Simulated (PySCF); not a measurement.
C5H7F3O

```xyz
16

F     3.0585   -0.0015   -1.5430
C     2.2811    0.1813   -0.4710
F     2.6411   -0.7816    0.4240
O     0.9952    0.0669   -0.8471
C     0.0422    0.4621    0.1268
C    -1.3955    0.4393   -0.4073
C    -1.8211   -0.3427    0.8426
F    -2.5524   -1.4721    0.5930
C    -0.3465   -0.5894    1.1847
H     2.5376    1.1554   -0.0037
H     0.3400    1.4248    0.5602
H    -1.4632   -0.1775   -1.2998
H    -1.8717    1.3995   -0.5815
H    -2.3795    0.2332    1.5850
H    -0.0362   -1.5876    0.8841
H    -0.0371   -0.4010    2.2090
```

Geometry: GFN2-xTB.

These are results of PBE0/pcSseg-1, SCF density, gas phase, non-relativistic in PySCF, not measurements.

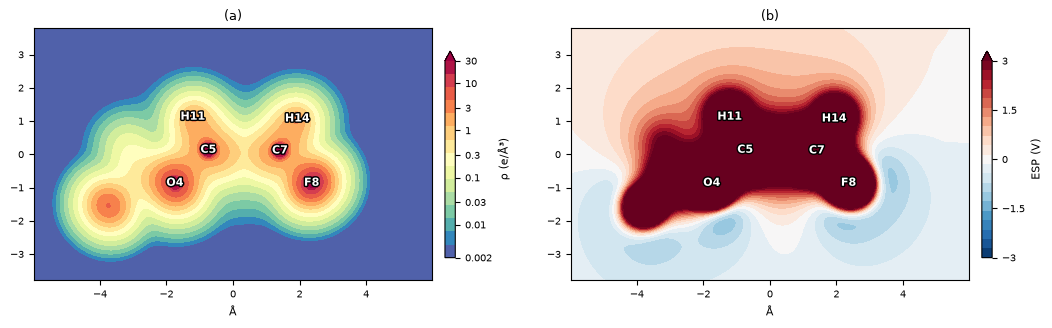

Figure 1. (a) total electron density; (b) electrostatic potential on the plane of atoms F8, C7 and H14.

**What do the fields say about this system?**

- Atoms in the plane: O, C, F and H.
- C–H (1.10 Å): the density is about 2 e/Å³ at the midpoint.
- C–O (1.42 Å): ρ at the midpoint is about 2 e/Å³, with its minimum of 1.7 e/Å³ about 0.5 Å from C.
- In this plane, outside the dense part of the molecule, the potential is most negative (−1.2 V) near O4.

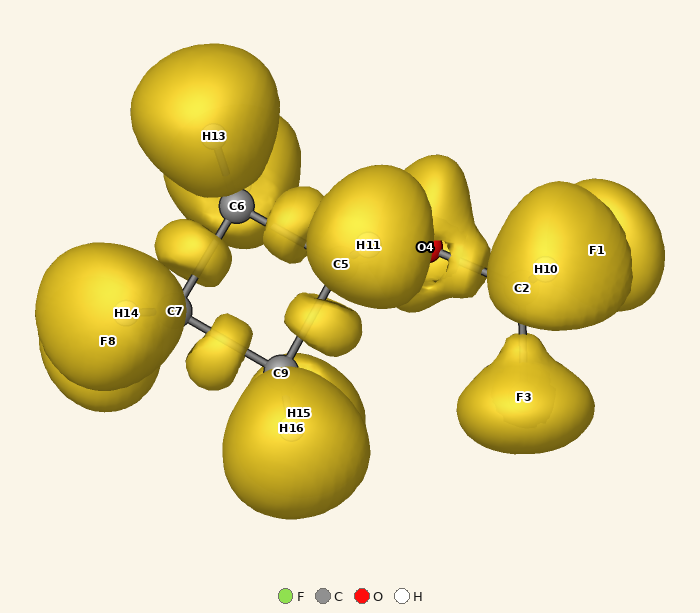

Figure 2. Isosurface of the ELF at 0.75 (yellow), seen across its widest extent. Core shells and regions of very low density are left out.

**Where are the electrons localised?**

The surface consists of four regions between bonded C–C atoms (shared pairs), seven regions around hydrogen nuclei, three regions on F in which the atom's valence shell and bonds are merged and one region on O in which the atom's valence shell and bonds are merged.


C–F (1.34 Å): the ELF peaks at about 0.85 between the atoms, as expected for a shared but strongly polarised pair. C–O (1.34 Å): the ELF peaks at about 0.90 between the atoms; a shared but strongly polarised pair.

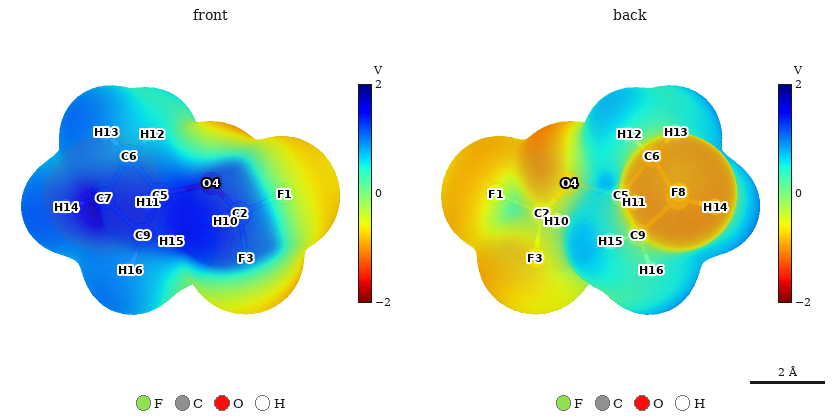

Figure 3. The electrostatic potential painted on the density surface at 0.002 e/bohr³, seen from the front and from behind; the colour scale runs from red (negative) to blue (positive).

**Where is the surface potential most negative and most positive?**

The most negative region (about −1.1 V) lies over O4, the most positive (about +1.6 V) over C5, C6, C7 and C9. O4 is a likely acceptor of a hydrogen bond.

Cost: the PBE0/pcSseg-1 NMR shielding run behind this (16 atoms in its input) took 61 s on one thread of Intel Xeon Platinum 8259CL, with a peak memory of 0.83 GiB. The host was shared with other jobs.
